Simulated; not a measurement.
# AlCd3: a trial structure relaxed, part 3 of 3

Where does AlCd3 go from the start given, Li3N type (P6/mmm, No. 191)?

DFT PBE, scalar-relativistic, plane waves, PAW.

## Step 4: Full relaxation

The input, input.yaml:

```yaml
crystal:
  lattice:
    - [5.0171481588, 0.0, 0.0]
    - [-2.5085740794, 4.3449777601, 0.0]
    - [0.0, 0.0, 5.4662977153]
  atoms:
    - { symbol: Al, position: [0.0, 0.0, 0.0] }
    - { symbol: Cd, position: [0.0, 0.0, 0.5] }
    - { symbol: Cd, position: [0.3333333333, 0.6666666667, 0.0] }
    - { symbol: Cd, position: [0.6666666667, 0.3333333333, 0.0] }
basis:
  ecutwfc: 420
kpoints:
  mp_grid: { grid: [12, 12, 8] }
hamiltonian:
  xc: pbe
scf:
  occupations: { method: gaussian, width: 0.1 }
output:
  forces: true
  stress: true
  eigenvalues: true
relax:
  adjacent_minimum: "off"
  f_tol: 0.01
  max_steps: 80
  cell: { stress_tol: 0.05 }
```

Launch:

```
> dft run input.yaml --threads 1 --pin off --max-ram 2560MiB --backend cpu --events-out ev --progress --plain --runs-dir out
```

The log of the run (excerpt; [...] marks lines left out):

```text
Warning: RAYON_NUM_THREADS=1 ignored (pool sized by the plan → 1); use --threads N
[...]
Pseudopotentials: kind: paw
Pseudopotential: Al, paw, valence charge 3, recommended cutoff 420 eV (normal), Al.paw
Pseudopotential: Cd, paw, valence charge 20, recommended cutoff 420 eV (normal), Cd.paw
Functional definition: PBE
[...]
Crystal: 4 atoms, lattice volume = 119.162 Å³
[...]
  cell:  # Å, volume = 117.2623 Å³
    - [5.014954753818183, 0.0, 0.0]
    - [-2.5074773769090917, 4.3430782156360825, 0.0]
    - [0.0, 0.0, 5.383861732750295]
  atoms:
    - { symbol: Al, position: [-7.004694503710701e-35, -2.49330526768102e-35, 0.0] }
    - { symbol: Cd, position: [-1.3323672265636383e-35, -1.3851695931561232e-35, 0.5] }
    - { symbol: Cd, position: [0.3333333333333333, 0.6666666666666667, 0.0] }
    - { symbol: Cd, position: [0.6666666666666667, 0.3333333333333333, 0.0] }
```

Run time: 90 s. Hardware: 1 thread of Intel Xeon Platinum 8259CL at 2.50GHz (Skylake/Cascade Lake), shared host; peak memory 0.65 GiB.

Step by step:

| step | energy from step 1 (eV/cell) | largest force component (eV/Å) | pressure (GPa) | volume (Å³) |
| --- | --- | --- | --- | --- |
| 1 | 0.0000 | 0.0000 | -0.36 | 119.16 |
| 2 | -0.0036 | 0.0000 | -0.09 | 117.88 |
| 3 | -0.0049 | 0.0000 | 0.04 | 117.26 |
| 4 | -0.0044 | 0.0000 | 0.04 | 117.26 |

Step 1 is the start. Step 4 repeats the geometry before it on a plane-wave basis chosen anew for that cell, so its energy need not be comparable with the rows above.

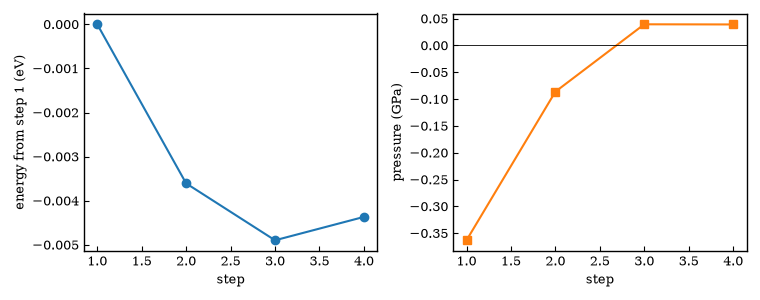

Energy and pressure along the relaxation.

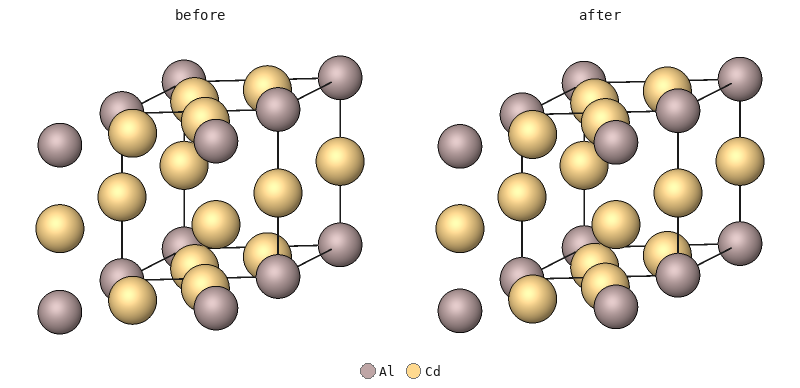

Before and after, at one scale.

|  | before | after | change |
| --- | --- | --- | --- |
| a (Å) | 5.017 | 5.015 | 0.0 % |
| b (Å) | 5.017 | 5.015 | 0.0 % |
| c (Å) | 5.466 | 5.384 | -1.5 % |
| volume (Å³/atom) | 29.79 | 29.32 | -1.6 % |
| shortest distance (Å) | 2.733 | 2.692 | -1.5 % |
| space group (0.01 Å) | P6/mmm | P6/mmm | same |

The run keeps the 24 symmetry operations of the start, so it could not have lowered the symmetry.

## Step 5: Relaxation repeated

Changes to input.yaml since step 4:

```diff
@@ -2,5 +2,5 @@
   lattice:
-    - [5.0171481588, 0.0, 0.0]
-    - [-2.5085740794, 4.3449777601, 0.0]
-    - [0.0, 0.0, 5.4662977153]
+    - [5.0149547538, 0.0, 0.0]
+    - [-2.5074773769, 4.3430782156, 0.0]
+    - [0.0, 0.0, 5.3838617328]
   atoms:
@@ -13,3 +13,3 @@
 kpoints:
-  mp_grid: { grid: [12, 12, 8] }
+  mp_grid: { grid: [12, 12, 10] }
 hamiltonian:
```

Launch:

```
> dft run input.yaml --threads 1 --pin off --max-ram 2560MiB --backend cpu --events-out ev --progress --plain --runs-dir out
```

The log of the run:

```text
Warning: RAYON_NUM_THREADS=1 ignored (pool sized by the plan → 1); use --threads N
[... 9 set-up lines as earlier in the session ...]
Crystal: 4 atoms, lattice volume = 117.262 Å³
Basis set: ecut = 420 eV, 2291 PW (Γ), exchange–correlation on 72×72×72 points (8 copies of the dense FFT grid, shifted against one another)
Bands: 38, of which v1, the nominal top of the filled ones, is band 32 counted from 1 (31 counted from 0)
[... 1 set-up line as earlier in the session ...]
Space group: P6/mmm (ITA 191), of the structure as read, at distance tolerance 4.9e-5 Å
k-points: 114 of 1440
[... 8 set-up lines as earlier in the session ...]
SCF iter   1: F=—  HF=-25299.865355 eV  |F-HF|=—  |Δ(HF+E_count)|=         —  Δρ=1.98e-3  dr2=7.82e-3  ethr=1.77e-3  ⟨swp⟩=6.2  Hψ=16135  notcnv=0  defer=5
preconditioner: auto → LDOS  [metal: Δε(μ)=0.010 eV  Ē_g=10.730 eV  σ=0.100 eV  W_gap=0.06  n_scr=22 (ndim 8)  ℏωp=21.4 eV  f_vac=0.153  D(μ)=1.41/eV (n_scr^D=8)  β→1.0]
SCF iter   2: F=—  HF=-25299.865893 eV  |F-HF|=—  |Δ(HF+E_count)|=   5.39e-4  Δρ=2.28e-3  dr2=4.67e-3  ethr=1.24e-5  ⟨swp⟩=2.0  Hψ=7826  notcnv=0  defer=6
SCF iter   3: F=—  HF=-25299.864472 eV  |F-HF|=—  |Δ(HF+E_count)|=   1.42e-3  Δρ=5.88e-4  dr2=3.50e-4  ethr=7.42e-6  ⟨swp⟩=2.1  Hψ=6832  notcnv=0  defer=6
SCF iter   4: F=—  HF=-25299.864379 eV  |F-HF|=—  |Δ(HF+E_count)|=   9.32e-5  Δρ=8.93e-5  dr2=9.03e-6  ethr=5.55e-7  ⟨swp⟩=2.0  Hψ=6344  notcnv=0  defer=6
SCF iter   5: F=—  HF=-25299.864365 eV  |F-HF|=—  |Δ(HF+E_count)|=   1.41e-5  Δρ=3.47e-5  dr2=1.01e-6  ethr=1.43e-8  ⟨swp⟩=2.0  Hψ=6382  notcnv=0  defer=6
SCF iter   6: F=-25299.864364 eV  HF=-25299.864364 eV  |F-HF|=4.84e-8  |Δ(HF+E_count)|=   1.10e-7  Δρ=4.55e-6  dr2=2.70e-8  ethr=1.59e-10  ⟨swp⟩=7.2  Hψ=20143  notcnv=0
SCF 1 converged in 6 iterations: F = -25299.864364 eV  dr2 = 2.70e-8
relax step   1: F+E_penalty+E_count = -25299.86436448 eV  Δ(F+E_penalty+E_count) = +0.000e0 eV  max|allowed force component| = 4.163e-17 eV/Å  Δτ_max = 0.0000 Å  P = -0.003 GPa  Ω = 117.262 Å³  (6 SCF iters, dr2 threshold 1.00e-7 eV, accepted)
Crystal: 4 atoms, lattice volume = 117.243 Å³
Basis set: ecut = 420 eV, 2269 PW (Γ), exchange–correlation on 72×72×72 points (8 copies of the dense FFT grid, shifted against one another)
[... 2 set-up lines as earlier in the session ...]
iter 1 solved again at ethr=1.06e-8 eV; its pass at ethr=3.10e-3 eV (dr2=6.67e-6 eV) is discarded
SCF iter   1: F=—  HF=-25299.864447 eV  |F-HF|=—  |Δ(HF+E_count)|=         —  Δρ=6.95e-5  dr2=6.51e-6  ethr=1.06e-8  ⟨swp⟩=2.5  Hψ=19090  notcnv=0
preconditioner: auto → LDOS  [metal: Δε(μ)=0.028 eV  Ē_g=10.721 eV  σ=0.100 eV  W_gap=0.16  n_scr=22 (ndim 8)  ℏωp=21.4 eV  f_vac=0.152  D(μ)=1.39/eV (n_scr^D=8)  β→1.0]
SCF iter   2: F=—  HF=-25299.864427 eV  |F-HF|=—  |Δ(HF+E_count)|=   2.01e-5  Δρ=6.80e-5  dr2=4.13e-6  ethr=1.03e-8  ⟨swp⟩=2.0  Hψ=7571  notcnv=0
SCF iter   3: F=—  HF=-25299.864426 eV  |F-HF|=—  |Δ(HF+E_count)|=   1.25e-6  Δρ=1.99e-5  dr2=3.63e-7  ethr=6.56e-9  ⟨swp⟩=2.0  Hψ=7513  notcnv=0
SCF iter   4: F=-25299.864426 eV  HF=-25299.864426 eV  |F-HF|=6.66e-9  |Δ(HF+E_count)|=   1.11e-7  Δρ=3.32e-6  dr2=1.07e-8  ethr=2.51e-11  ⟨swp⟩=3.0  Hψ=17611  notcnv=0
SCF 2 converged in 4 iterations: F = -25299.864426 eV  dr2 = 1.07e-8
relax step   2: F+E_penalty+E_count = -25299.86442554 eV  Δ(F+E_penalty+E_count) = -6.105e-5 eV  max|allowed force component| = 5.551e-17 eV/Å  Δτ_max = 0.0000 Å  P = +0.004 GPa  Ω = 117.243 Å³  energy of the carried Pulay correction = +6.278e-6 eV  (4 SCF iters, dr2 threshold 1.58e-8 eV, accepted)
Basis set: ecut = 420 eV, 2269 PW (Γ), exchange–correlation on 72×72×80 points (8 copies of the dense FFT grid, shifted against one another)
[... 1 set-up line as earlier in the session ...]
iter 1 solved again at ethr=2.69e-8 eV; its pass at ethr=3.10e-3 eV (dr2=1.69e-5 eV) is discarded
SCF iter   1: F=—  HF=-25299.864374 eV  |F-HF|=—  |Δ(HF+E_count)|=         —  Δρ=4.46e-6  dr2=1.35e-8  ethr=2.69e-8  ⟨swp⟩=3.3  Hψ=27671  notcnv=0
preconditioner: auto → LDOS  [metal: Δε(μ)=0.028 eV  Ē_g=10.721 eV  σ=0.100 eV  W_gap=0.15  n_scr=22 (ndim 8)  ℏωp=21.4 eV  f_vac=0.154  D(μ)=1.39/eV (n_scr^D=8)  β→1.0]
SCF iter   2: F=—  HF=-25299.864419 eV  |F-HF|=—  |Δ(HF+E_count)|=   4.58e-5  Δρ=4.13e-6  dr2=1.47e-8  ethr=2.15e-11  ⟨swp⟩=2.9  Hψ=8803  notcnv=0
SCF iter   3: F=—  HF=-25299.864419 eV  |F-HF|=—  |Δ(HF+E_count)|=   4.49e-9  Δρ=8.89e-7  dr2=7.12e-10  ethr=2.15e-11  ⟨swp⟩=2.0  Hψ=7452  notcnv=0
SCF iter   4: F=-25299.864419 eV  HF=-25299.864419 eV  |F-HF|=2.91e-11  |Δ(HF+E_count)|=  1.09e-10  Δρ=1.83e-7  dr2=3.22e-11  ethr=1.00e-12  ⟨swp⟩=3.4  Hψ=16146  notcnv=0
SCF 3 converged in 4 iterations: F = -25299.864419 eV  dr2 = 3.22e-11
relax step   3: F+E_penalty+E_count = -25299.86441932 eV  Δ(F+E_penalty+E_count) = +6.214e-6 eV  max|allowed force component| = 5.898e-17 eV/Å  Δτ_max = 0.0000 Å  P = +0.004 GPa  Ω = 117.243 Å³  stress off target by 4.26e-2 GPa  SCF on the basis re-selected at this cell (its energy is not comparable with the rows above)  (4 SCF iters)
basis re-selected at this cell: Δ(F+E_penalty+E_count) = +6.214e-6 eV, ΔP = +0.000 GPa vs the last step (what re-selecting the basis moved, of the pressure what is left beyond the Pulay correction that the steps carried, after the strain that the cell walked since its last selection, with what the two solves' SCF thresholds leave and, on support functions, any second-order correction that the steps lacked; it is no measure of the basis error at this ecutwfc). The dense FFT grid was sized anew with the basis: this SCF ran on 36×36×40 points, the steps before it on 36×36×36, so part of this shift can come from that change (see relax.cell in the input reference). This SCF's stress stands 4.26e-2 GPa from its target on what of the cell is left free (relax.cell.stress_tol is 5.00e-2 GPa) and its largest allowed force component is 5.90e-17 eV/Å (relax.f_tol is 1.00e-2 eV/Å): within both
SCF converged after 4 iterations
Free energy (F): -25299.864419 eV
Harris-Foulkes:  -25299.864419 eV  (|F-HF|=2.91e-11)
Internal energy: -25299.857493 eV  (E = F + TS)
E sigma→0 (E₀):  -25299.860956 eV
Entropy (-TS):   -0.006926 eV (-1.731 meV/atom)
Fermi energy:    8.143314 eV
--- Per-component energies (eV) ---
  E_band       = -1553.689590
  E_kinetic    = 1534.991920
  E_local      = -11947.904493  (includes V_loc(G=0)·N_el)
  E_nonlocal   = 105.511198
  E_hartree    = 5532.108387
  E_xc         = -568.875539
  E_vxc        = -692.313620  (∫ρ·V_xc dr)
  E_paw        = -12713.020583  (= ΣΔE_a)
  E_vpaw       = -1618.191616  (= ΣTr[D̂ρ^β])
  E_aug_tail   = 0.000038  (compensation charges beyond the density's cutoff)
  E_ewald      = -7242.668422
  E_smearing   = -0.006926  (= −TS)
  E_closure    = 0.000000  (closes the sum)
  Σ components = -25299.864419   (vs F -25299.864419, Δ=0.00e0)
--- Forces (eV/Å), atoms counted from 1 ---
  atom   1  Al     0.00000000     0.00000000     0.00000000
  atom   2  Cd     0.00000000    -0.00000000     0.00000000
  atom   3  Cd     0.00000000    -0.00000000     0.00000000
  atom   4  Cd     0.00000000     0.00000000    -0.00000000
  max |Σ_I F_I| component: 4.63e-18 eV/Å
--- Stress (GPa, compression-positive) ---
       -0.014999      -0.000000       0.000000
       -0.000000      -0.014999       0.000000
        0.000000       0.000000       0.042558
  P = ⅓ Tr σ = 0.0042 GPa (0.042 kbar)
--- Band table (eV; the first three rows and the last of 114) ---
  k-point 0: bands = ["-94.9251", "-94.9203", "-94.6136", "-55.9882", "-55.9882", "-55.9736", "-55.9675", "-55.9528", "-55.9528", "-55.6726", "-55.6580", "-55.6580", "-1.6025", "-1.0088", "-1.0088", "-0.9449", "-0.9449", "-0.9173", "-0.9173", "-0.7527", "-0.6340", "-0.6340", "-0.4803", "-0.4162", "-0.4162", "-0.3851", "-0.3851", "0.6598", "6.2219", "6.4865", "8.6040", "8.6040", "9.0104", "9.3566", "9.3566", "10.3676", "12.5387", "13.9938"]
  k-point 1: bands = ["-94.9251", "-94.9203", "-94.6136", "-55.9882", "-55.9882", "-55.9736", "-55.9675", "-55.9528", "-55.9528", "-55.6726", "-55.6580", "-55.6580", "-1.5909", "-1.0087", "-1.0087", "-0.9471", "-0.9471", "-0.9233", "-0.9233", "-0.7488", "-0.6257", "-0.6257", "-0.4795", "-0.4139", "-0.4139", "-0.3881", "-0.3881", "0.6778", "5.5039", "7.1639", "8.6499", "8.6499", "9.1832", "9.3676", "9.3676", "10.3944", "12.3844", "13.5430"]
  k-point 2: bands = ["-94.9251", "-94.9203", "-94.6136", "-55.9882", "-55.9882", "-55.9736", "-55.9675", "-55.9528", "-55.9528", "-55.6726", "-55.6580", "-55.6580", "-1.5606", "-1.0086", "-1.0086", "-0.9528", "-0.9528", "-0.9377", "-0.9377", "-0.7383", "-0.6042", "-0.6042", "-0.4773", "-0.4081", "-0.4081", "-0.3969", "-0.3969", "0.7303", "4.7464", "7.7217", "8.7813", "8.7813", "9.3969", "9.3969", "9.7797", "10.4696", "12.0430", "12.8174"]
  k-point 113: bands = ["-94.9227", "-94.9227", "-94.6136", "-55.9914", "-55.9706", "-55.9706", "-55.9706", "-55.9706", "-55.9497", "-55.6727", "-55.6580", "-55.6580", "-1.6125", "-1.1805", "-1.1805", "-1.1013", "-0.7705", "-0.7705", "-0.6713", "-0.5771", "-0.5771", "-0.5146", "-0.5146", "-0.4575", "-0.4045", "-0.4045", "-0.1955", "2.7674", "3.9287", "3.9287", "4.8916", "8.0642", "8.0642", "11.7542", "12.1164", "12.1164", "14.7841", "14.7841"]
--- Relaxed structure (2 steps of the walk, 2 accepted, 1 SCFs on fresh bases) ---
  F+E_penalty+E_count = -25299.86441932 eV   max|allowed force component| = 5.898e-17 eV/Å   (the final SCF, on the basis selected at the relaxed cell)
  cell:  # Å, volume = 117.2428 Å³
    - [5.012610936670336, 1.3155177825983198e-34, -2.6310355651966395e-34]
    - [-2.506305468335168, 4.341048410444221, 1.7624596373800068e-35]
    - [-2.1184336239122254e-34, -1.4122890826081502e-34, 5.387997538683454]
  atoms:
    - { symbol: Al, position: [3.093121164787919e-36, 1.3857754287219449e-36, 1.1178836632344265e-36] }
    - { symbol: Cd, position: [3.7372694818568533e-35, -4.619251429073119e-37, 0.5] }
    - { symbol: Cd, position: [0.33333333333333326, 0.6666666666666667, -1.2296720295578702e-35] }
    - { symbol: Cd, position: [0.666666666666667, 0.33333333333333337, 1.1551464520089075e-35] }
```

Wall time 81 s (1 thread of Intel Xeon Platinum 8259CL at 2.50GHz (Skylake/Cascade Lake), shared host); peak memory 0.68 GiB.

Relaxation path:

```
step  energy from step 1 (eV/cell)  largest force component (eV/Å)  pressure (GPa)  volume (Å³)
   1                        0.0000                          0.0000            0.00       117.26
   2                       -0.0001                          0.0000            0.00       117.24
   3                       -0.0001                          0.0000            0.00       117.24
```

Step 1 is the start. Step 3 repeats the geometry before it on a plane-wave basis chosen anew for that cell, so its energy need not be comparable with the rows above.

|  | before | after | change |
| --- | --- | --- | --- |
| a (Å) | 5.015 | 5.013 | 0.0 % |
| b (Å) | 5.015 | 5.013 | 0.0 % |
| c (Å) | 5.384 | 5.388 | +0.1 % |
| volume (Å³/atom) | 29.32 | 29.31 | 0.0 % |
| shortest distance (Å) | 2.692 | 2.694 | +0.1 % |
| space group (0.01 Å) | P6/mmm | P6/mmm | same |

Forces and stress were held to the start's 24 operations: a distortion of lower symmetry was not tested.

## Step 6: Changing settings: xc pbesol, ecutwfc left out

The input, input.yaml:

```yaml
crystal:
  lattice:
    - [5.0126109367, 0.0, 0.0]
    - [-2.5063054683, 4.3410484104, 0.0]
    - [0.0, 0.0, 5.3879975387]
  atoms:
    - { symbol: Al, position: [0.0, 0.0, 0.0] }
    - { symbol: Cd, position: [0.0, 0.0, 0.5] }
    - { symbol: Cd, position: [0.3333333333, 0.6666666667, 0.0] }
    - { symbol: Cd, position: [0.6666666667, 0.3333333333, 0.0] }
kpoints:
  mp_grid: { grid: [12, 12, 10] }
hamiltonian:
  xc: pbesol
scf:
  occupations: { method: gaussian, width: 0.1 }
output:
  forces: true
  eigenvalues: true
  stress: true
```

Launch:

```
> dft run input.yaml --threads 1 --pin off --max-ram 2560MiB --backend cpu --events-out ev --progress --plain --runs-dir out
```

The log of the run (excerpt; [...] marks lines left out):

```text
Warning: RAYON_NUM_THREADS=1 ignored (pool sized by the plan → 1); use --threads N
[...]
[... 3 set-up lines as earlier in the session ...]
Functional definition: PBEsol
[...]
Crystal: 4 atoms, lattice volume = 117.243 Å³
[...]
--- Forces (eV/Å), atoms counted from 1 ---
  atom   1  Al    -0.00000000     0.00000000     0.00000000
  atom   2  Cd     0.00000000    -0.00000000     0.00000000
  atom   3  Cd     0.00000000     0.00000000     0.00000000
  atom   4  Cd    -0.00000000    -0.00000000     0.00000000
[...]
--- Stress (GPa, compression-positive) ---
       -2.400083       0.000000       0.000000
        0.000000      -2.400083       0.000000
        0.000000       0.000000      -1.618221
  P = ⅓ Tr σ = -2.1395 GPa (-21.395 kbar)
--- Band table (eV; the first three rows and the last of 114) ---
[...]
```

It took 30 s on 1 thread of Intel Xeon Platinum 8259CL at 2.50GHz (Skylake/Cascade Lake), shared host; peak memory 0.65 GiB.

```csv
run,ending,energy change,pressure (GPa),gap (eV),force (eV/Å),cycles,time
step 5,converged,-,0.0,0.00,0.00,-,81 s
variant,converged,not comparable,-2.1,0.00,0.00,7,30 s
```

A change of functional puts the total energy on another scale; the pressure goes from 0.0 to -2.1 GPa. At this fixed cell a lower pressure means that this functional prefers a smaller volume than the reference.

## Step 7: Results

What follows sums up all 3 parts. Changes of volume or cell count from the first structure of part 1.

Formation energies count from the elements, computed with the same settings in runs not shown here.

| quantity | value |
| --- | --- |
| cell | a = 5.013 Å, b = 5.013 Å, c = 5.388 Å, α = 90.00°, β = 90.00°, γ = 120.00° |
| space group | P6/mmm (No. 191) |
| volume | 29.31 Å³/atom |
| gap on the mesh | none (metal) |
| formation energy from the elements | +0.250 eV/atom |

What this shows: The space group stayed P6/mmm, and from the first guess the volume went from 22.01 to 29.31 Å³/atom. The formation energy of +0.25 eV/atom is positive, so the elements lie lower than this structure; another structure of the compound can lie lower.
